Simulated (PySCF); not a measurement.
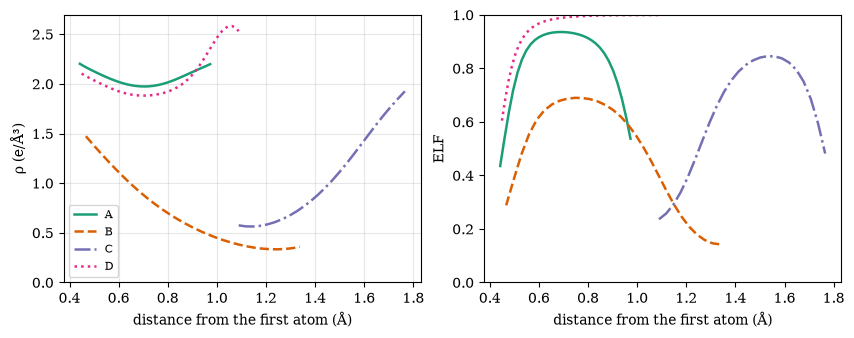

Figure. C$_{5}$H$_{5}$Cl$_{3}$Hf (HfCpCl3). Electron density and ELF along straight lines between neighbouring atoms. The curves leave out the atomic cores.

Geometry: PBE0-D3(BJ)/def2-SVP; core potentials replace the inner electrons of Hf.

Computed with PySCF, PBE0/def2-SVPD, SCF density, gas phase, scalar-relativistic core potentials on the heavy atoms.

```yaml
atoms:
  - { symbol: Hf, position_ang: [0.0793, -0.0080, -1.3490] }
  - { symbol: C, position_ang: [-1.2498, -0.0858, 0.7528] }
  - { symbol: C, position_ang: [-0.5015, 1.1175, 0.8038] }
  - { symbol: C, position_ang: [0.8692, 0.7763, 0.8857] }
  - { symbol: C, position_ang: [0.9698, -0.6390, 0.8987] }
  - { symbol: C, position_ang: [-0.3386, -1.1711, 0.8201] }
  - { symbol: H, position_ang: [-2.3335, -0.1640, 0.6608] }
  - { symbol: H, position_ang: [-0.9075, 2.1269, 0.7586] }
  - { symbol: H, position_ang: [1.7045, 1.4769, 0.9126] }
  - { symbol: H, position_ang: [1.8957, -1.2115, 0.9404] }
  - { symbol: H, position_ang: [-0.6016, -2.2275, 0.7933] }
  - { symbol: Cl, position_ang: [2.3028, -0.0148, -2.1277] }
  - { symbol: Cl, position_ang: [-0.9545, 1.8518, -2.3578] }
  - { symbol: Cl, position_ang: [-0.9538, -1.8715, -2.3491] }
```

Question: Which curve belongs to which contact (C–C, C–H, C–Hf and Hf–Cl)? The first atom named is at distance zero.

Answer: Curve A: C–C (1.41 Å): ρ is about 2 e/Å³ halfway; the ELF peaks at about 0.95 between the atoms (localised, covalent bonding). Curve B: C–Hf (2.49 Å): ρ is about 0.33 e/Å³ halfway; the ELF peaks at about 0.70 in the valence shell of C, 0.7 Å from its nucleus, and is about 0.20 at the midpoint. Curve C: Hf–Cl (2.35 Å): ρ is about 0.57 e/Å³ halfway; the ELF peaks at about 0.85 in the valence shell of Cl, 0.8 Å from its nucleus, and is about 0.35 at the midpoint. Curve D: C–H (1.09 Å): the density is about 2 e/Å³ at the midpoint; the ELF climbs to about 1 towards the hydrogen, as it does in any bond to H: a covalent bond by its length.

The TDDFT PBE0/def2-SVPD run behind this (14 atoms in its input) took 3 min (wall time) on one thread of Intel Xeon at 2.5 GHz, with a peak memory of 1.3 GiB. The host was shared, so the time is rough.
